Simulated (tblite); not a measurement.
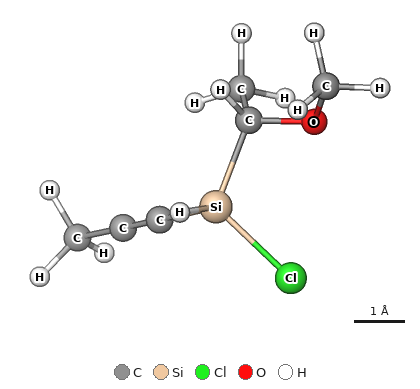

Fig. 1: The input geometry (ball-and-stick view, seen at a tilt). Bond lengths as drawn: Cl–Si 2.08 Å, C–C 1.19 to 1.50 Å, C–H 1.10 to 1.12 Å, C–O 1.38 Å, C–Si 1.85 to 1.86 Å and H–Si 1.46 Å.

Geometry relaxation, with input and output: C₆H₁₁ClOSi (part 1 of 2)

C₆H₁₁ClOSi, computed with GFN2-xTB geometry optimisation, gas phase (tblite 0.8.0).

It belongs to a series of runs on one base structure; here: H on Si replaced by propynyl.

## Input file
```
{"job": {"kind": "relax", "xc": "GFN2-xTB", "basis": "xTB"}, "charge": 0, "multiplicity": 1}
C      4.204300     0.296500    -0.123200
C      2.784100     0.325300    -0.548000
C      1.641300     0.353500    -0.882800
Si    -0.131200     0.403300    -1.396500
Cl    -0.454100    -0.899000    -2.988000
C     -1.185300     0.002200     0.087800
C     -0.424400    -0.673000     1.195000
O     -2.255800    -0.754400    -0.350100
C     -3.482500    -0.144700    -0.173600
H      4.224600     0.752000     0.889200
H      4.628700    -0.723700    -0.164700
H      4.839600     0.939700    -0.769500
H     -0.509800     1.746400    -1.828600
H     -1.583600     0.951200     0.490800
H     -0.436800    -1.779400     1.096500
H     -0.981700    -0.479300     2.152800
H      0.605400    -0.297800     1.311700
H     -3.717200     0.084700     0.879600
H     -3.510200     0.770900    -0.800100
H     -4.260600    -0.863700    -0.491200
```

The first line tells a small driver script what to run in tblite; the rest is the geometry in Å.

Command:
```bash
OMP_NUM_THREADS=1 python <driver script> task.json out
```

## The program's output
```
step      E/eV     max force
  0    -782.40294    2.900
  1    -782.50122    4.949
  2    -782.65874    0.978
  3    -782.69503    0.403
  4    -782.72043    0.316
  5    -782.73734    0.278
  6    -782.74605    0.227
  7    -782.75183    0.152
  8    -782.75622    0.141
  9    -782.76027    0.157
 10    -782.76381    0.174
 11    -782.76718    0.162
 12    -782.77018    0.168
 13    -782.77256    0.107
 14    -782.77441    0.104
 15    -782.77615    0.095
 16    -782.77818    0.128
 17    -782.78044    0.118
 18    -782.78255    0.117
 19    -782.78440    0.105
 20    -782.78627    0.108
 21    -782.78828    0.132
 22    -782.79024    0.113
 23    -782.79193    0.092
 24    -782.79346    0.077
 25    -782.79527    0.107
 26    -782.79766    0.129
 27    -782.80029    0.106
 28    -782.80242    0.091
 29    -782.80414    0.097
 30    -782.80595    0.118
 31    -782.80760    0.110
 32    -782.80904    0.102
 33    -782.81044    0.097
 34    -782.81198    0.087
 35    -782.81352    0.090
 36    -782.81472    0.072
 37    -782.81519    0.116
 38    -782.81598    0.060
 39    -782.81666    0.056
 40    -782.81832    0.067
 41    -782.81949    0.085
 42    -782.82091    0.081
 43    -782.82208    0.074
 44    -782.82303    0.063
 45    -782.82371    0.058
 46    -782.82439    0.060
 47    -782.82513    0.058
 48    -782.82577    0.059
 49    -782.82619    0.068
 50    -782.82655    0.047
 51    -782.82694    0.035
 52    -782.82729    0.038
 53    -782.82764    0.042
 54    -782.82797    0.036
 55    -782.82831    0.039
 56    -782.82874    0.038
 57    -782.82928    0.063
 58    -782.82999    0.082
 59    -782.83086    0.081
 60    -782.83195    0.079
 61    -782.83355    0.109
 62    -782.83622    0.167
 63    -782.84018    0.231
 64    -782.84518    0.204
 65    -782.84864    0.164
 66    -782.84802    0.283
 67    -782.85347    0.118
 68    -782.85552    0.113
 69    -782.86047    0.190
 70    -782.86527    0.201
 71    -782.87020    0.226
 72    -782.87352    0.185
 73    -782.87647    0.162
 74    -782.87935    0.098
 75    -782.88261    0.105
 76    -782.88442    0.088
 77    -782.88601    0.097
 78    -782.88764    0.095
 79    -782.89008    0.146
 80    -782.89281    0.145
 81    -782.89547    0.086
 82    -782.89705    0.086
 83    -782.89826    0.080
 84    -782.89946    0.080
 85    -782.90126    0.096
 86    -782.90266    0.111
 87    -782.90376    0.102
 88    -782.90470    0.091
 89    -782.90592    0.076
 90    -782.90823    0.102
 91    -782.90963    0.092
 92    -782.91080    0.072
 93    -782.91149    0.066
 94    -782.91221    0.076
 95    -782.91312    0.080
 96    -782.91417    0.084
 97    -782.91489    0.068
 98    -782.91567    0.064
 99    -782.91661    0.085
100    -782.91787    0.080
101    -782.91896    0.095
102    -782.91978    0.080
103    -782.92044    0.110
104    -782.92139    0.125
105    -782.92252    0.091
106    -782.92358    0.178
107    -782.92380    0.239
108    -782.92434    0.060
109    -782.92493    0.086
110    -782.92591    0.213
111    -782.92708    0.219
112    -782.92803    0.158
113    -782.92867    0.078
114    -782.92921    0.072
115    -782.92991    0.141
116    -782.93065    0.173
117    -782.93145    0.090
118    -782.93209    0.074
119    -782.93244    0.091
120    -782.93326    0.119
121    -782.93400    0.081
122    -782.93446    0.061
123    -782.93483    0.046
124    -782.93505    0.044
125    -782.93527    0.025
126    -782.93540    0.025
127    -782.93554    0.031
128    -782.93566    0.028
129    -782.93579    0.020
130    -782.93589    0.022
131    -782.93597    0.020
132    -782.93604    0.019
133    -782.93613    0.024
134    -782.93625    0.024
135    -782.93638    0.025
136    -782.93650    0.021
137    -782.93661    0.021
138    -782.93672    0.017
139    -782.93682    0.020
140    -782.93691    0.020
141    -782.93700    0.022
142    -782.93709    0.022
143    -782.93719    0.023
144    -782.93729    0.028
145    -782.93740    0.029
146    -782.93756    0.029
147    -782.93768    0.027
148    -782.93782    0.024
149    -782.93793    0.026
150    -782.93804    0.032
151    -782.93814    0.022
152    -782.93822    0.026
153    -782.93827    0.021
154    -782.93830    0.012
155    -782.93834    0.011
156    -782.93836    0.012
157    -782.93838    0.014
158    -782.93841    0.013
159    -782.93844    0.015
160    -782.93849    0.016
161    -782.93855    0.018
162    -782.93863    0.020
163    -782.93872    0.017
164    -782.93881    0.016
165    -782.93887    0.019
166    -782.93892    0.019
167    -782.93897    0.018
168    -782.93905    0.018
169    -782.93916    0.025
170    -782.93931    0.039
171    -782.93948    0.044
172    -782.93964    0.036
173    -782.93979    0.023
174    -782.93991    0.020
175    -782.94001    0.028
176    -782.94012    0.033
177    -782.94025    0.034
178    -782.94038    0.030
179    -782.94051    0.028
180    -782.94059    0.019
181    -782.94064    0.018
182    -782.94071    0.018
183    -782.94079    0.020
184    -782.94089    0.026
185    -782.94101    0.022
186    -782.94114    0.021
187    -782.94125    0.020
188    -782.94134    0.021
189    -782.94140    0.021
190    -782.94145    0.015
191    -782.94149    0.017
192    -782.94152    0.015
193    -782.94156    0.014
194    -782.94159    0.012
195    -782.94163    0.012
196    -782.94168    0.014
197    -782.94174    0.019
198    -782.94178    0.022
199    -782.94182    0.015
200    -782.94184    0.010
201    -782.94185    0.008
```

## Trajectory as extended XYZ (Å, eV, eV/Å), 11 of the 202 frames kept, from step=0 to step=201
```
20
Properties=species:S:1:pos:R:3:forces:R:3 step=0 energy=-782.40294
C     4.2043    0.2965   -0.1232   -0.5450   0.5360  -0.1450
C     2.7841    0.3253   -0.5480    2.8470  -0.1740   0.5220
C     1.6413    0.3535   -0.8828   -1.4750   0.1040  -0.5510
Si   -0.1312    0.4033   -1.3965    0.6850  -0.1860  -1.6950
Cl   -0.4541   -0.8990   -2.9880    0.1540   0.5430   0.7340
C    -1.1853    0.0022    0.0878    0.5360   0.9830   0.6350
C    -0.4244   -0.6730    1.1950   -0.3560  -0.7480   1.9890
O    -2.2558   -0.7544   -0.3501   -0.9310  -1.3610  -0.1570
C    -3.4825   -0.1447   -0.1736   -0.9670  -0.0550  -0.2520
H     4.2246    0.7520    0.8892    0.2050  -0.5960  -0.4420
H     4.6287   -0.7237   -0.1647   -0.4250   0.5370   0.2700
H     4.8396    0.9397   -0.7695   -0.5700  -0.3450   0.1980
H    -0.5098    1.7464   -1.8286    0.0750   0.1280  -0.2010
H    -1.5836    0.9512    0.4908    0.2230  -0.0090   0.0030
H    -0.4368   -1.7794    1.0965    0.2400   0.7480  -0.2760
H    -0.9817   -0.4793    2.1528    0.6280  -0.1850  -0.5510
H     0.6054   -0.2978    1.3117   -0.5660  -0.2550  -0.1350
H    -3.7172    0.0847    0.8796    0.2790   0.1910  -0.1310
H    -3.5102    0.7709   -0.8001   -0.3880  -0.2040   0.3480
H    -4.2606   -0.8637   -0.4912    0.3510   0.3510  -0.1600
20
Properties=species:S:1:pos:R:3:forces:R:3 step=20 energy=-782.78627
C     4.2065    0.3250   -0.1268   -0.0560  -0.0030  -0.0340
C     2.8327    0.3610   -0.5738   -0.0420   0.0310  -0.0110
C     1.6840    0.3988   -0.9405   -0.0090  -0.0280   0.0280
Si   -0.0935    0.4064   -1.4445    0.0640   0.0760   0.0420
Cl   -0.4319   -0.9354   -2.9059    0.0060  -0.0080   0.0760
C    -1.1707    0.0397    0.1270    0.0430   0.0750  -0.0530
C    -0.4440   -0.7005    1.2501   -0.0180  -0.0160   0.0140
O    -2.2925   -0.7449   -0.2981   -0.0020   0.0020   0.0130
C    -3.5469   -0.1460   -0.1674   -0.0350   0.0070  -0.0120
H     4.2726    0.7072    0.8932    0.0260  -0.0260  -0.0560
H     4.5654   -0.7034   -0.1521    0.0370   0.0060   0.0350
H     4.8300    0.9337   -0.7821   -0.0180  -0.0030   0.0320
H    -0.4030    1.7468   -1.9684   -0.0360  -0.0780   0.0290
H    -1.5295    0.9955    0.5348    0.0020  -0.0330  -0.0740
H    -0.3629   -1.7538    0.9960    0.0010  -0.0040  -0.0340
H    -0.9982   -0.6106    2.1844    0.0310  -0.0640  -0.0270
H     0.5566   -0.3003    1.3874   -0.0180   0.0550   0.0320
H    -3.7822    0.1110    0.8732    0.0540  -0.0240   0.0310
H    -3.6320    0.7635   -0.7758    0.0090   0.0070  -0.0260
H    -4.2656   -0.8831   -0.5233   -0.0400   0.0260  -0.0030
20
Properties=species:S:1:pos:R:3:forces:R:3 step=40 energy=-782.81832
C     4.2288    0.3270   -0.1392    0.0190  -0.0040   0.0010
C     2.8468    0.3821   -0.5515   -0.0100   0.0200  -0.0020
C     1.6938    0.4468   -0.8987   -0.0210  -0.0100   0.0210
Si   -0.0743    0.4038   -1.4218   -0.0550   0.0000  -0.0310
Cl   -0.3498   -1.1078   -2.7210    0.0380   0.0170  -0.0300
C    -1.1880    0.0721    0.1200    0.0600  -0.0110   0.0280
C    -0.4664   -0.7185    1.2090    0.0110  -0.0460   0.0460
O    -2.3127   -0.6835   -0.3523    0.0220   0.0420   0.0180
C    -3.5653   -0.1000   -0.1512   -0.0100  -0.0020   0.0040
H     4.3346    0.7014    0.8784   -0.0120   0.0180   0.0040
H     4.5833   -0.7024   -0.1730   -0.0010  -0.0190  -0.0090
H     4.8392    0.9327   -0.8075    0.0160   0.0150  -0.0040
H    -0.4485    1.6750   -2.0505    0.0080  -0.0250  -0.0070
H    -1.5405    1.0171    0.5539    0.0110  -0.0260  -0.0530
H    -0.1703   -1.6893    0.8165   -0.0010   0.0340   0.0300
H    -1.1136   -0.8813    2.0711    0.0020   0.0150  -0.0410
H     0.4249   -0.1801    1.5271   -0.0590  -0.0300  -0.0040
H    -3.7468    0.1266    0.9070    0.0050   0.0020  -0.0030
H    -3.6846    0.8214   -0.7376    0.0140   0.0040   0.0300
H    -4.2958   -0.8326   -0.4913   -0.0370   0.0060   0.0020
20
Properties=species:S:1:pos:R:3:forces:R:3 step=60 energy=-782.83195
C     4.2437    0.3597   -0.1452    0.0050   0.0210   0.0030
C     2.8612    0.4230   -0.5526   -0.0150  -0.0530  -0.0140
C     1.7070    0.4561   -0.8996   -0.0260  -0.0030   0.0350
Si   -0.0502    0.3418   -1.4454    0.0060   0.0090  -0.0660
Cl   -0.2211   -1.1760   -2.7548   -0.0040  -0.0430   0.0310
C    -1.1806    0.0510    0.0853    0.0300  -0.0270  -0.0090
C    -0.5272   -0.7522    1.2049    0.0220  -0.0230   0.0200
O    -2.3294   -0.6477   -0.4129   -0.0160   0.0510   0.0100
C    -3.5587   -0.0624   -0.0975   -0.0150   0.0430  -0.0070
H     4.3548    0.7325    0.8716    0.0010   0.0080   0.0340
H     4.5846   -0.6747   -0.1848    0.0180   0.0130   0.0020
H     4.8561    0.9634   -0.8125    0.0300   0.0100  -0.0230
H    -0.4711    1.5677   -2.1217   -0.0050   0.0740  -0.0260
H    -1.4957    1.0198    0.4958   -0.0110  -0.0340  -0.0330
H    -0.1270   -1.6836    0.8132   -0.0300  -0.0320   0.0170
H    -1.2558   -0.9872    1.9798    0.0170   0.0050   0.0090
H     0.2878   -0.1793    1.6391    0.0100   0.0060   0.0150
H    -3.6825    0.0931    0.9818    0.0230  -0.0650  -0.0040
H    -3.6690    0.9066   -0.6007   -0.0570   0.0420  -0.0040
H    -4.3319   -0.7409   -0.4563    0.0160   0.0000   0.0090
20
Properties=species:S:1:pos:R:3:forces:R:3 step=80 energy=-782.89281
C     4.3022    0.4787   -0.1362    0.0140   0.0030   0.0250
C     2.9347    0.4045   -0.5892    0.0280   0.0150   0.0280
C     1.7792    0.3602   -0.9287   -0.0100  -0.0340   0.0170
Si    0.0368    0.2053   -1.5089    0.0600  -0.0120  -0.1310
Cl   -0.1434   -1.4705   -2.6139    0.0080   0.0440   0.0550
C    -1.1586    0.1143   -0.0128    0.0180  -0.0280  -0.0410
C    -0.7329   -0.8213    1.1144    0.0380  -0.0610   0.0020
O    -2.3638   -0.3086   -0.6471   -0.0390   0.0070   0.0580
C    -3.5451   -0.0006    0.0415   -0.0130   0.0150   0.0570
H     4.3262    0.8908    0.8707    0.0400   0.0080   0.0660
H     4.7460   -0.5152   -0.1261    0.0010  -0.0330   0.0030
H     4.8886    1.1189   -0.7919   -0.0080   0.0290  -0.0580
H    -0.3063    1.3708   -2.3233   -0.0480  -0.0080  -0.0270
H    -1.2958    1.1196    0.4113   -0.0810   0.0230  -0.0210
H    -0.4910   -1.8079    0.7233   -0.0170   0.0310   0.0000
H    -1.5260   -0.9319    1.8520   -0.0010  -0.0040   0.0270
H     0.1428   -0.4131    1.6118    0.0380  -0.0110  -0.0250
H    -3.4851   -0.2908    1.0974   -0.0540   0.0370  -0.0590
H    -3.7693    1.0747   -0.0219    0.0200  -0.0630   0.0420
H    -4.3444   -0.5672   -0.4352    0.0060   0.0410  -0.0190
```

Time and hardware: the GFN2-xTB geometry optimisation behind this (20 atoms in its input) took 2 s of wall time on one thread of Arm Neoverse V1, with a peak memory of 0.18 GiB. The host was shared with other jobs.
